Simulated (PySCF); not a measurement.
## Atomic calculation, with input and output: Be³⁺

Be³⁺, configuration 1s1, multiplicity 2. Computed at this level: unrestricted BP86, cc-pVTZ, non-relativistic, point nucleus (PySCF).

**Input**
```python
from pyscf import gto, scf, dft, mp, cc
import basis_set_exchange as bse
mol = gto.M(atom="Be 0 0 0", charge=3, spin=1, symmetry="D2h",
            basis=gto.basis.parse(bse.get_basis("cc-pVTZ", elements=["Be"], fmt="nwchem", header=False)))
mf = dft.UKS(mol, xc="B88,P86")
mf.irrep_nelec = {'Ag': (1, 0)}
mf.kernel()
```

The script is an equivalent of what the driver set up; the driver started from orbitals of its own, so the log can be shorter than this script's would be, and it computed the properties (radii, ⟨L²⟩, response) afterwards. It also set what the script leaves out: ang = 26. It held the occupations shell by shell, which the script's counts by irreducible representation don't always enforce.

Hardware: 1 thread of Intel Xeon, 54 GiB of memory available, shared host.

Launched within a batch (the task file carries these settings):
```bash
OMP_NUM_THREADS=1 python <driver script> TASK.json OUT
```

**Log (extracts)**
```
damping factor = 0
level_shift factor = 0
DIIS = <class 'pyscf.scf.diis.CDIIS'>
diis_start_cycle = 1
diis_space = 10
diis_damp = 0
SCF conv_tol = 1e-09
SCF conv_tol_grad = None
number electrons alpha = 1  beta = 0
XC functionals = B88,P86
    A. D. Becke.,  Phys. Rev. A 38, 3098 (1988)
    J. P. Perdew.,  Phys. Rev. B 33, 8822 (1986)
cycle= 1 E= -7.96480098255205  delta_E= -8.4e-05  |g|= 0.000316  |ddm|= 0.00994
cycle= 2 E= -7.9648009967987  delta_E= -1.42e-08  |g|= 2.52e-06  |ddm|= 0.000753
cycle= 3 E= -7.96480099679972  delta_E= -1.03e-12  |g|= 2.4e-08  |ddm|= 4.07e-06
converged SCF energy = -7.96480099679972  <S^2> = 0.75  2S+1 = 2
```

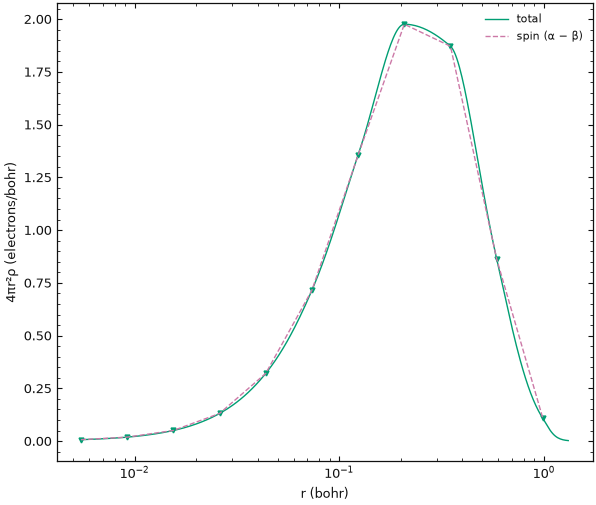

Figure 1. Spherically averaged radial density 4πr²ρ of the mean field and its spin part; markers are the stored points, which are sparse, and the line is a monotone interpolation between them. The largest stored value is 1.98 electrons/bohr at r = 0.21 bohr. Root-mean-square radii of the shells: 1s 0.469 bohr.

**Outcome**

```
      quantity              value
       outcome          converged
  total energy  −7.964801 hartree
kinetic energy   7.457508 hartree
          ⟨S²⟩              0.750
SCF iterations                  3
```

**What is odd here**

This input holds a deliberate oddity: angular grid far too coarse. The program ran to the end. The state is spherical (⟨L²⟩ = 0), so a coarse angular grid should matter little or not at all here.

Run time: the PySCF run behind this took 0.02 s of wall time on one thread of Intel Xeon 6975P-C. The machine was shared with other jobs. Work shared with other runs, such as the integrals, isn't counted.
